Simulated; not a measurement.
# Calculations on BSiH3F2 and related structures

**1. Relaxation**

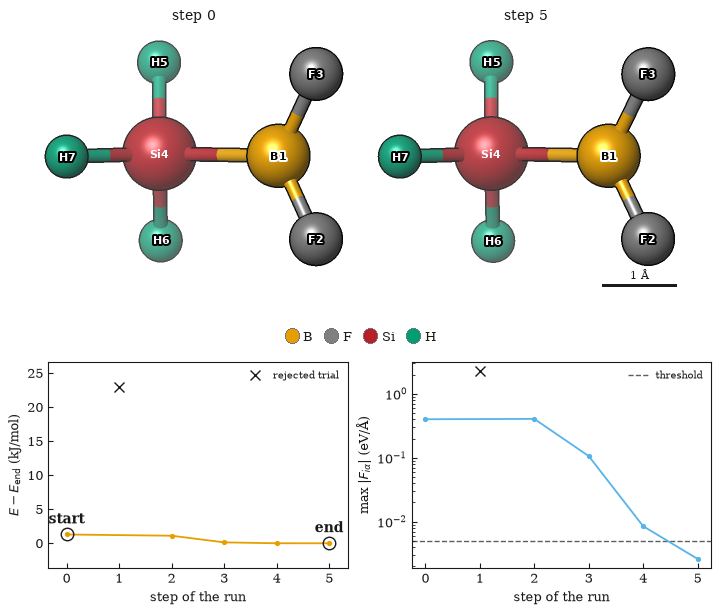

First and last geometry of a relaxation of BSiH3F2, with the history of the run. Style: ball-and-stick. Shown from a free direction.

It is one of the separated products of a reaction.

Method: RKS PBE0-D4/def2-TZVP. Set-up: force threshold 0.005 eV/Å; at most 200 steps.

Read the history and describe the run.

It converged. The largest move after the best rigid fit is that of B1, 0.034 Å. Largest moves by element: B 0.034 Å, H 0.020 Å, Si 0.013 Å, F 0.011 Å. Near-neighbour distances that change, for instance: B1–Si4 2.029 → 2.035 Å. Bond angles that change, for instance: B1–Si4–H7 110.6° → 108.2°. The energy falls by 1.29 kJ/mol in 4 accepted moves (5 points after the start). Largest force component: 0.4 eV/Å at the start, 0.0026 eV/Å at the end. The line search rejected the trial step at point 1 of the run, counted from 0.

```
step  E − E(0), kJ/mol  largest force component, eV/Å      note
   0              0.00                         0.4008          
   1             21.70                         2.2666  rejected
   2             -0.18                         0.4056          
   3             -1.16                         0.1062          
   4             -1.29                         0.0085          
   5             -1.29                         0.0026
```

**2. Relaxation**

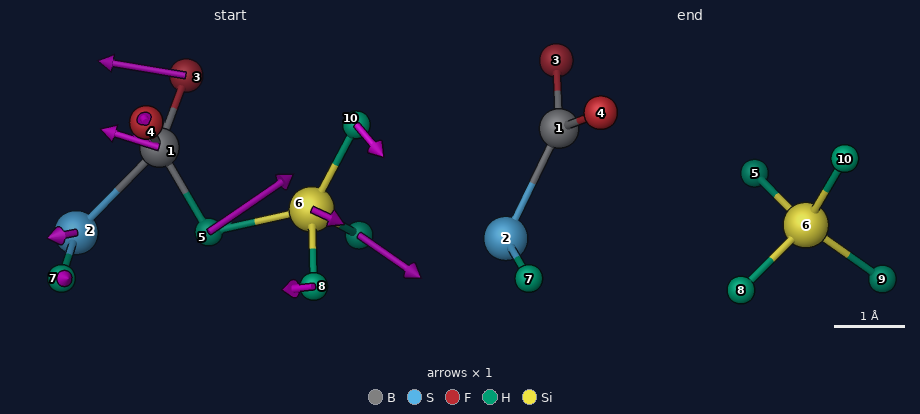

The structure of BSiH₅SF₂ (started from a transition state, displaced along its imaginary mode) before (left) and after (right) a relaxation, at one scale. The purple arrows give the displacements, at their true length.

The picture is a ball-and-stick view, seen face on.

Method: RKS PBE0-D4/def2-TZVP. Settings: force threshold 0.005 eV/Å; at most 200 steps.

Summarise the run.

Answer. H5 moves most after the best rigid fit: 1.60 Å. Largest moves by element: H 1.60 Å, F 1.31 Å, B 0.91 Å, Si 0.55 Å, S 0.54 Å. Some distances before and after: S2–H5 1.969 → 3.712 Å, B1–H5 1.430 → 2.983 Å, B1–Si6 2.382 → 3.815 Å, H5–Si6 1.621 → 1.486 Å. Bonds break, among them: B1–H5 (1.43 → 2.98 Å). Among the angles between lasting bonds that change: H5–Si6–H10 134.1° → 109.6°, H5–Si6–H9 93.8° → 109.2°, H5–Si6–H8 95.9° → 109.3°. The energy falls by 1.397 eV in 76 accepted moves (87 points after the start). The largest force component goes from 1.5 to 0.0032 eV/Å. The line search rejected the trial steps at points 6, 22, 40, 48, 56, 62, 70, 71 and more of the run, counted from 0. The forces were under the threshold at step 36 (counted from 0), but the run went on from there. Cost: 3.8 min on 4 threads of Arm Neoverse V2, with other jobs on the host.

**3. Reaction**

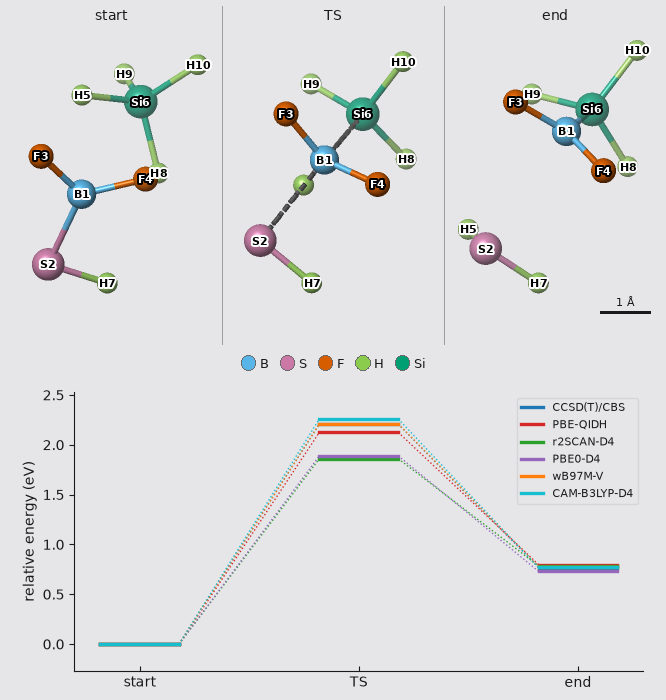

A reaction step of BSiH₅SF₂, with its energy diagram. The picture is a ball-and-stick view, seen from a free direction. Dashed sticks mark bonds that form or break.

Stationary points at PBE0-D4/def2-TZVP, single-point energies with CCSD(T)/CBS, PBE-QIDH, r2SCAN-D4, PBE0-D4, wB97M-V, CAM-B3LYP-D4 (def2-TZVPP where no basis is named). The energies are electronic, without zero-point or thermal terms, and both ends are the minima reached downhill from the saddle, with any fragments still in contact. CCSD(T)/CBS stands for a frozen-core estimate: MP2 correlation extrapolated from def2-TZVPP and def2-QZVPP, CCSD(T) minus MP2 from the smaller set.

### What happens, and what does it cost?

Counted by bonded pieces, the start holds BHSF₂ + SiH₄ and the end holds H₂S + SiBH₃F₂. From the start over the saddle to the end, bonds form: B1–Si6 (3.82 → 2.21 → 2.03 Å), S2–H5 (3.71 → 1.61 → 1.34 Å). Bonds break: B1–S2 (1.80 → 2.13 → 3.04 Å), H5–Si6 (1.49 → 1.95 → 3.48 Å). The saddle has one imaginary mode, 933i cm⁻¹. With CCSD(T)/CBS the barrier is 2.21 eV from the start and 1.44 eV from the end, and the end lies 0.77 eV above the start.

```tsv
level	barrier from the start (eV)	barrier from the end (eV)	the end less the start (eV)
CCSD(T)/CBS	2.21	1.44	0.77
PBE-QIDH	2.12	1.33	0.80
r2SCAN-D4	1.86	1.08	0.79
PBE0-D4	1.89	1.16	0.73
wB97M-V	2.21	1.43	0.78
CAM-B3LYP-D4	2.26	1.49	0.77
```

Against CCSD(T)/CBS, wB97M-V comes closest on the barrier from the start (+0.00 eV) and r2SCAN-D4 misses most (−0.35 eV).

Limits of the set-up: the start holds two separate molecules, 3.0 Å apart at their closest, whose relative position is a soft coordinate.
